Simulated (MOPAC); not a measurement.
# C2H2F3I (1,1,1-trifluoro-2-iodoethane): RM1

Aim: the vertical ionisation energy of C2H2F3I (1,1,1-trifluoro-2-iodoethane) at RM1, from 2 runs. 

The results are computed with MOPAC 23.2.5.

6 further runs of the same task are left out: 6 set aside as unsound or not needed.

## (1) The structure to begin with

C2H2F3I has 8 atoms, charge 0, and is taken as a singlet. SMILES: `FC(F)(F)CI`. Geometry: optimised at RM1.

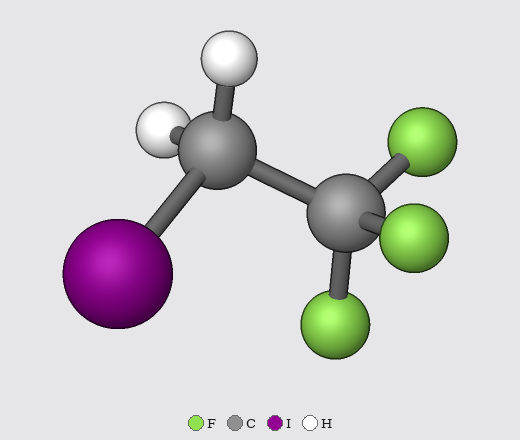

The structure, seen from a chosen angle (fluorine green, carbon grey, iodine purple, hydrogen white).

## (2) Vibrational wavenumbers at RM1

Contents of run.mop:

```
THERMO(200,600,200) FORCE RM1 AUX(PRECISION=6) T=10M THREADS=1
C2H2F3I
FC(F)(F)CI
F     -0.646197 1    -0.958359 1     1.240072 1
C      0.219639 1    -0.601846 1     0.280146 1
F      1.378579 1    -0.370630 1     0.913941 1
F      0.426107 1    -1.714025 1    -0.442530 1
C     -0.262435 1     0.593750 1    -0.557815 1
I     -0.514649 1     2.155493 1     0.731082 1
H     -1.211460 1     0.371907 1    -1.073438 1
H      0.467258 1     0.862370 1    -1.339616 1
```

Started as:

```
$ mopac run.mop
```

run.out, cut to the lines that bear on the results:

```text
MOPAC v23.2.5
RM1 CALCULATION RESULTS
[...]
           Empirical Formula: C2 H2 F3 I  =     8 atoms
      MOLECULAR POINT GROUP   :   Cs
[...]
 DIPOLE           X         Y         Z       TOTAL
 POINT-CHG.     0.862    -1.134    -2.499     2.876
 HYBRID         0.429    -0.556     1.262     1.444
 SUM            1.291    -1.691    -1.237     2.461
          GRADIENT NORM =   0.16485
[...]
          ZERO POINT ENERGY      28.263 KCAL/MOL
[...]
 FREQUENCY            27.22         C 2 -- C 5         +21.8% (999.0%)      0.0%
[...]
 FREQUENCY           129.81         C 2 -- C 5         +14.3% (250.8%)      0.0%
[...]
 FREQUENCY          1672.02         C 2 -- F 4         +25.8% ( 91.2%)     93.2%
[...]
 FREQUENCY          1681.04         F 1 -- C 2         +23.2% ( 86.0%)     80.5%
[...]
 FREQUENCY          3014.09         C 5 -- H 8         +49.0% ( 72.1%)     97.2%
[...]
 FREQUENCY          3058.07         C 5 -- H 7         +49.5% ( 69.7%)     96.4%
[...]
   TEMP. (K)   PARTITION FUNCTION   H.O.F.    ENTHALPY  HEAT CAPACITY ENTROPY
                                   KCAL/MOL   CAL/MOLE    CAL/K/MOL  CAL/K/MOL
 298.00  VIB.     0.3447D+02                  1923.6297    12.7029    13.4902
         ROT.     0.3956D+06                   888.2803     2.9808    28.5922
         INT.     0.1364D+08                  2811.9100    15.6837    42.0825
         TRA.     0.2941D+28                  1480.4672     4.9680    41.9265
         TOT.                     -150.472    4292.3772    20.6517    84.0089
 200.00  VIB.     0.1176D+02                   881.5611     8.5085     9.3055
         ROT.     0.2175D+06                   596.1613     2.9808    27.4035
[...]
           FORCE CONSTANT IN CARTESIAN COORDINATES (Millidynes/A)
    ATOM   CHEMICAL       X               Y               Z
   NUMBER   SYMBOL  FORCE CONSTANT  FORCE CONSTANT  FORCE CONSTANT
      1       F       12.487283        1.255928        1.151621
      2       C       13.643576       13.244671       12.469132
      3       F        2.133138       11.608032        1.153662
      4       F        2.113590        2.695298        9.927922
      5       C        7.470339        7.329304        6.009124
      6       I        0.629663        0.917154        3.131506
      7       H        0.933915        4.802037        0.734430
      8       H        5.118231        0.618596        0.733555
[...]
 * JOB ENDED NORMALLY *
[...]
```

It took 0.14 s on 1 thread of Arm Neoverse N1, shared host.

## (3) The doublet cation: the energy at RM1

run.mop, as its differences from that of step 2:

```diff
@@ -1,4 +1,4 @@
-THERMO(200,600,200) FORCE RM1 AUX(PRECISION=6) T=10M THREADS=1
-C2H2F3I
-FC(F)(F)CI
+RM1 1SCF DISP CHARGE=1 AUX(PRECISION=9) THREADS=1
+
+
 F     -0.646197 1    -0.958359 1     1.240072 1
```

Started as:

```
$ mopac run.mop
```

run.out, cut to the lines that bear on the results:

```text
MOPAC v23.2.5
RM1 CALCULATION RESULTS
[...]
           Empirical Formula: C2 H2 F3 I  =     8 atoms
      MOLECULAR POINT GROUP   :   Cs
[...]
     SCF FIELD WAS ACHIEVED
[...]
                              SUM =         75.10741 KCAL/MOL = FINAL HEAT OF FORMATION
          TOTAL ENERGY            =      -1981.58317 EV
          ELECTRONIC ENERGY       =      -5575.04343 EV
          CORE-CORE REPULSION     =       3593.46026 EV
          COSMO AREA              =        126.81 SQUARE ANGSTROMS
          COSMO VOLUME            =        119.59 CUBIC ANGSTROMS
          IONIZATION POTENTIAL    =         16.236081 EV
          ALPHA SOMO LUMO (EV)    =        -16.459 -7.233
          BETA  SOMO LUMO (EV)    =        -16.236 -9.609
          NO. OF ALPHA ELECTRONS  =         19
          NO. OF BETA  ELECTRONS  =         18
          MOLECULAR WEIGHT        =        209.9375         POINT GROUP:  Cs
[...]
              NET ATOMIC CHARGES AND DIPOLE CONTRIBUTIONS
  ATOM NO.   TYPE          CHARGE      No. of ELECS.   s-Pop       p-Pop
    1          F          -0.197541        7.1975     1.91903     5.27851
    2          C           0.625741        3.3743     1.12473     2.24953
    3          F          -0.197371        7.1974     1.91904     5.27833
    4          F          -0.161992        7.1620     1.91983     5.24216
    5          C          -0.638141        4.6381     1.26914     3.36900
    6          I           1.133277        5.8667     1.96643     3.90029
    7          H           0.217994        0.7820     0.78201
    8          H           0.218033        0.7820     0.78197
 DIPOLE           X         Y         Z       TOTAL
 POINT-CHG.    -2.122     7.029    -0.429     7.355
 HYBRID         0.152    -1.082    -1.037     1.506
 SUM           -1.970     5.948    -1.466     6.435
[...]
                    (S**2)  =    0.750788
[...]
 * JOB ENDED NORMALLY *
[...]
```

Wall time 0.04 s (1 thread of Arm Neoverse N1, shared host).

## (4) Outcome

At RM1:

| quantity | value |
| --- | --- |
| run 2, RM1: heat of formation | -150.5 kcal/mol |
| run 2, RM1: lowest harmonic wavenumber | 27 cm⁻¹ |
| run 2, RM1: highest harmonic wavenumber | 3058 cm⁻¹ |
| run 2, RM1: zero-point energy | 118.3 kJ/mol |
| doublet cation: total energy | -72.82184 Eh |
| doublet cation: HOMO energy (over α and β) | -16.24 eV |
| doublet cation: LUMO energy (over α and β) | -9.61 eV |
| doublet cation: heat of formation | 75.1 kcal/mol |
| doublet cation: ⟨S²⟩ | 0.751 |
| vertical ionisation energy (to the doublet cation) | 9.782 eV |

What this shows: The vertical ionisation energy comes to 9.78 eV (944 kJ/mol). All 18 modes (run 2, RM1) are real, though the softest (27 cm⁻¹) is within numerical noise.
